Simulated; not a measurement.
# Calculations on CH4BBrO

## 1. Relaxation

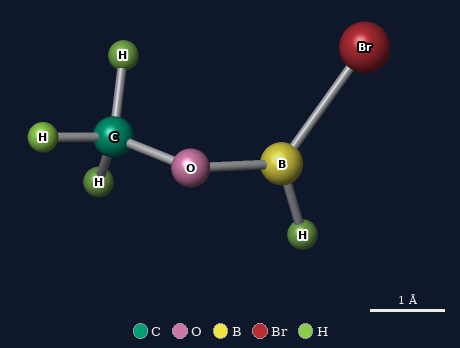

CH4BBrO (coarse preliminary run), before the relaxation. The picture is a ball-and-stick view, seen at a tilt.

All numbers below come from an electronic-structure code, RKS PBE-D4/def2-SVP.

Input
```yaml
crystal:
  periodic: [false, false, false]
  atoms:
    - {symbol: C, position_ang: [0.408700, 0.942900, 0.151900]}
    - {symbol: O, position_ang: [0.852800, -0.330600, 0.076700]}
    - {symbol: B, position_ang: [-0.318000, -1.253200, 0.003700]}
    - {symbol: Br, position_ang: [-0.924400, -1.845300, -1.756100]}
    - {symbol: H, position_ang: [-0.220900, 1.244400, -0.790500]}
    - {symbol: H, position_ang: [-0.248200, 1.170900, 1.058000]}
    - {symbol: H, position_ang: [1.249100, 1.686800, 0.192400]}
    - {symbol: H, position_ang: [-0.707100, -1.673000, 1.008100]}
basis:
  gaussian: {orbitals: def2-SVP}
hamiltonian: {xc: pbe, dispersion: d4}
relax: {f_tol: 0.03, max_steps: 250}
```

### Where does the relaxation end?

The optimiser took 13 steps. Br4 moves most after the best rigid fit: 1.01 Å. Largest moves by element: Br 1.01 Å, O 0.98 Å, H 0.83 Å, B 0.23 Å, C 0.14 Å. Near-neighbour distances that change, for instance: O2–B3 1.492 → 1.344 Å, C1–O2 1.351 → 1.424 Å, C1–H5 1.173 → 1.109 Å, B3–H8 1.156 → 1.216 Å. Among the angles between lasting bonds that change: C1–O2–B3 109.1° → 122.5°, O2–B3–H8 116.5° → 123.1°, Br4–B3–H8 124.6° → 119.0°. Among other motions, groups turn about O2–B3 by about 90°, C1–O2 by about 60°.

Final geometry:

```xyz
8

C     0.3609    1.0742    0.1797
O     0.2325   -0.0829   -0.6396
B    -0.3741   -1.2040   -0.2141
Br   -0.4785   -2.6929   -1.4324
H    -0.1662    1.9199   -0.3068
H    -0.0622    0.9120    1.1934
H     1.4352    1.3340    0.2669
H    -0.8556   -1.3173    0.8971
```

The end point in the same view:

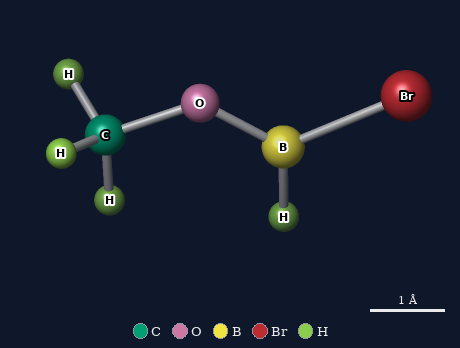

## 2. Relaxation

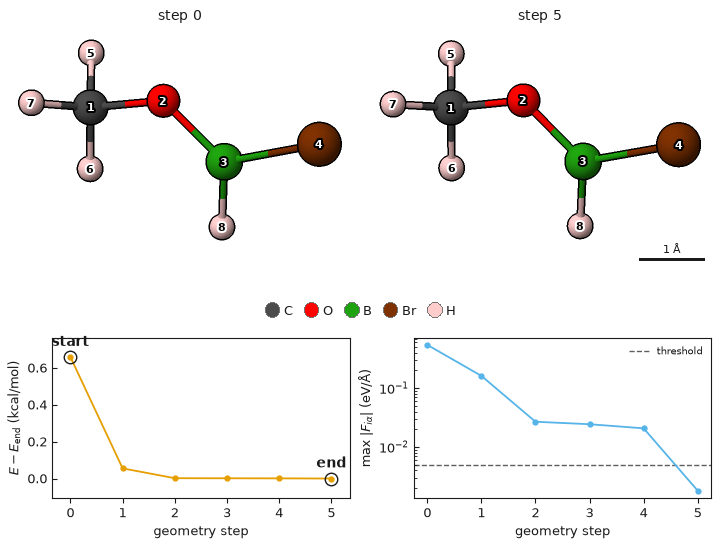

First and last geometry of a relaxation of CH4BBrO, with the history of the run. Style: ball-and-stick. Shown at a tilt.

Method: RKS PBE0-D4/def2-TZVP. Set-up: force threshold 0.005 eV/Å; at most 200 steps.

> Did the run converge, and what did it change?

It converged. The largest move after the best rigid fit is that of H8, 0.037 Å. Largest moves by element: H 0.037 Å, Br 0.024 Å, B 0.019 Å, O 0.010 Å, C 0.007 Å. Among the contacts that change: B3–H8 1.216 → 1.195 Å, C1–H5 1.109 → 1.091 Å, O2–B3 1.344 → 1.331 Å, B3–Br4 1.927 → 1.919 Å. Over 5 geometry steps the energy falls by 0.66 kcal/mol. The largest force component goes from 0.55 to 0.0018 eV/Å. The run took about 50 core-seconds on a shared host.

| step | E − E(0), kcal/mol | largest force component, eV/Å |
| --- | --- | --- |
| 0 | 0.00 | 0.5463 |
| 1 | -0.60 | 0.1619 |
| 2 | -0.66 | 0.0268 |
| 3 | -0.66 | 0.0243 |
| 4 | -0.66 | 0.0207 |
| 5 | -0.66 | 0.0018 |

## 3. Scan

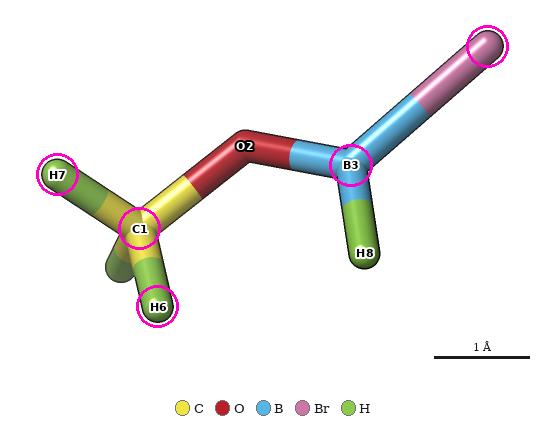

Energy scan for CH₄BBrO, in which the B3–Br4 distance and the H6–C1–H7 angle are varied on a grid, with the rest of the molecule carried along rigidly. The picture shows the minimum geometry. The ringed atoms are those of the scanned coordinate. The picture is a stick view, seen from a free direction.

Single-point energies from the program with CCSD(T) in the def2-TZVPP basis, on geometries moved rigidly from the minimum at PBE0-D4/def2-TZVP. Coupled cluster with a frozen core. Energies are counted from the PBE0-D4/def2-TZVP minimum geometry at the same level.

```xyz
8

C     0.3526    1.0716    0.1785
O     0.2354   -0.0808   -0.6386
B    -0.3628   -1.1890   -0.2086
Br   -0.4630   -2.6874   -1.4035
H    -0.1494    1.9025   -0.3190
H    -0.0933    0.9094    1.1627
H     1.4109    1.3111    0.2904
H    -0.8385   -1.2945    0.8822
```

> Give the energy at each point on a grid with rows 1.689, 1.853, 2.094, 2.375, 2.687 and columns 91.6, 100.6, 109.6, 118.6, 127.6 (B3–Br4 distance (Å); H6–C1–H7 angle (°)).

Rows: B3–Br4 distance (Å); columns: H6–C1–H7 angle (°); values in kJ/mol.

|  | 91.6 | 100.6 | 109.6 | 118.6 | 127.6 |
| --- | --- | --- | --- | --- | --- |
| 1.689 | 99.7 | 78.7 | 71.5 | 78.5 | 99.7 |
| 1.853 | 33.1 | 12.0 | 4.8 | 11.7 | 33.0 |
| 2.094 | 49.2 | 28.1 | 20.9 | 27.7 | 49.0 |
| 2.375 | 128.3 | 107.1 | 99.8 | 106.7 | 127.9 |
| 2.687 | 226.0 | 204.8 | 197.4 | 204.3 | 225.4 |

In pairs of (B3–Br4 distance (Å); H6–C1–H7 angle (°)): the lowest computed point lies at (1.853, 109.6) (4.8 kJ/mol), the highest at (2.687, 91.6) (226.0 kJ/mol).

As a map, interpolated between the computed points (dots):

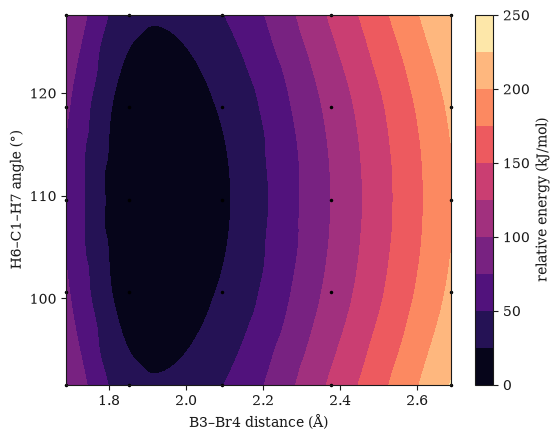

## 4. Energy map

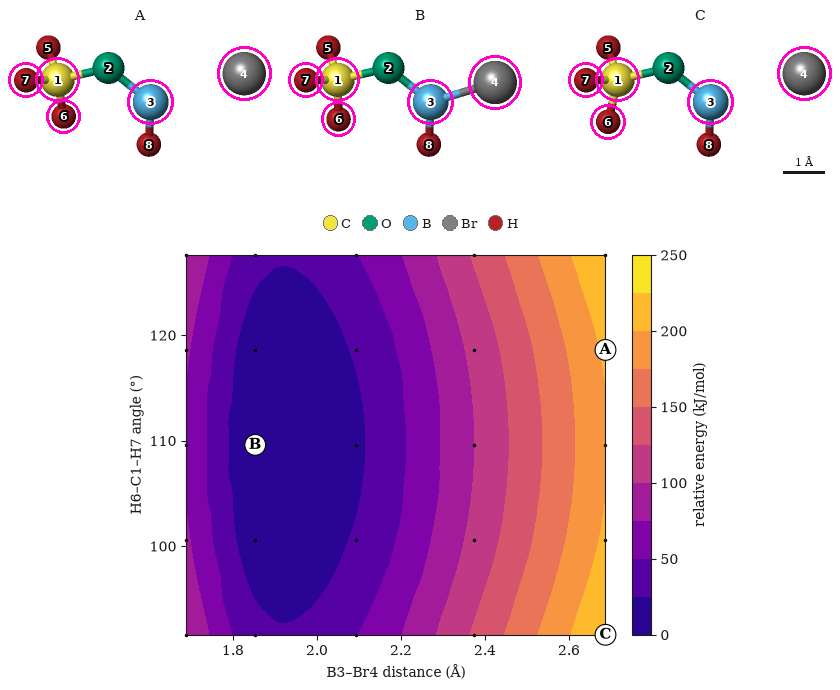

Energy scan for CH₄BBrO, in which the B3–Br4 distance and the H6–C1–H7 angle are varied on a grid, with the rest of the molecule carried along rigidly. The map is interpolated between the computed points (dots). The lettered frames are marked on it. Style: ball-and-stick. Shown at a tilt. The ringed atoms are those of the scanned coordinates.

Level of theory: CCSD(T) (def2-TZVPP), on geometries moved rigidly from the minimum at PBE0-D4/def2-TZVP. Coupled cluster with a frozen core. Energies are counted from the PBE0-D4/def2-TZVP minimum geometry at the same level.

> Where is the lowest point of the map, and what else does it tell?

In pairs of (B3–Br4 distance (Å); H6–C1–H7 angle (°)): the lowest computed point lies at (1.853, 109.6) (4.8 kJ/mol), the highest at (2.687, 91.6) (226.0 kJ/mol). The frames lie at A (2.687, 118.6): 204.3 kJ/mol, B (1.853, 109.6): 4.8 kJ/mol, C (2.687, 91.6): 226.0 kJ/mol.
